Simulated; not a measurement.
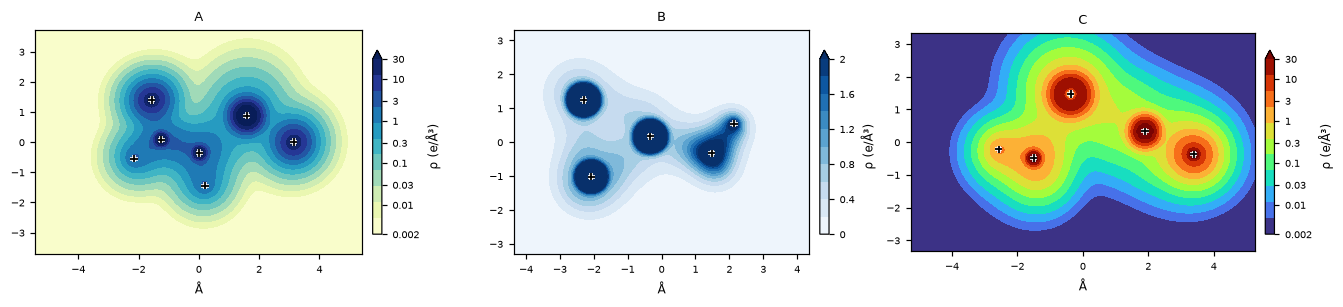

The electron density of 3 systems, each on a plane through atoms (crosses mark nuclei in the plane).

Method: isolated molecule in a Gaussian basis; Kohn-Sham density functional theory, functional PBE0.

System 1: C$_{2}$H$_{2}$F$_{2}$Ga (SMILES F/C=[CH]\[Ga][F]) (doublet), the molecular plane. Geometry: PBE-D3(BJ)/def2-SVP.

```tsv
atom	x (Å)	y (Å)	z (Å)
C	-0.0608	-0.1258	0.3028
C	0.5685	-0.4418	-0.8375
F	-0.8540	-0.9891	0.9622
F	1.3587	-2.3634	-3.1997
Ga	0.4018	-2.2384	-1.6938
H	-0.0100	0.8475	0.8267
H	1.2017	0.3230	-1.3172
```

System 2: CH$_{3}$AlOSb (charge −1), the plane of atoms Sb4, C1 and H6. Geometry: B3LYP-D3(BJ)/def2-SVPD; core potentials replace the inner electrons of Sb.

```yaml
atoms:
  - { symbol: C, position_ang: [-0.3185, 1.1095, -1.6797] }
  - { symbol: Al, position_ang: [0.0704, -0.7695, 1.2512] }
  - { symbol: O, position_ang: [-0.5926, -2.0414, 2.0586] }
  - { symbol: Sb, position_ang: [1.1390, 1.2023, 0.0476] }
  - { symbol: H, position_ang: [-1.3525, 1.2816, -1.3547] }
  - { symbol: H, position_ang: [-0.0275, 1.9199, -2.3642] }
  - { symbol: H, position_ang: [-0.2556, 0.1566, -2.2203] }
```

System 3: CH$_{3}$PSi$_{2}$ (SMILES C[Si]1=[Si]=P1), the plane of atoms P2, Si4 and Si3. Geometry: PBE0-D3(BJ)/def2-SVP.

```xyz
7

C    -0.2603   -0.6107    0.4432
P     3.2126   -1.2679   -0.3191
Si    1.3544   -1.5395    0.6400
Si    3.0194   -2.9283    1.2255
H    -0.5854   -0.6763   -0.6068
H    -0.0925    0.4518    0.6795
H    -1.0479   -1.0109    1.0964
```

**Match each panel to its system.**

Panel A is system 1, C$_{2}$H$_{2}$F$_{2}$Ga: the plane holds C, F, Ga and H. C–C (1.34 Å): ρ at the midpoint is about 2.3 e/Å³. Panel B is system 3, CH$_{3}$PSi$_{2}$: the plane holds C, P, Si and H. C–Si (1.87 Å): ρ at the midpoint is about 0.94 e/Å³. Panel C is system 2, CH$_{3}$AlOSb: the plane holds C, Al, O, Sb and H. Al–O (1.65 Å): the density is about 1 e/Å³ at the midpoint.

Time and hardware: 3 timed runs behind this (inputs of 7 atoms) took 6 to 13 s of wall time each, on 2 threads of Intel Xeon Platinum 8259CL (Skylake/Cascade Lake) or Intel Xeon Platinum 8488C (Sapphire Rapids). Launch command: `dft run input.yaml --threads 2 --pin off --max-ram 4350MiB --events-out events.jsonl --progress --plain --runs-dir runs`. The hosts were shared with other jobs. The program was a development build.
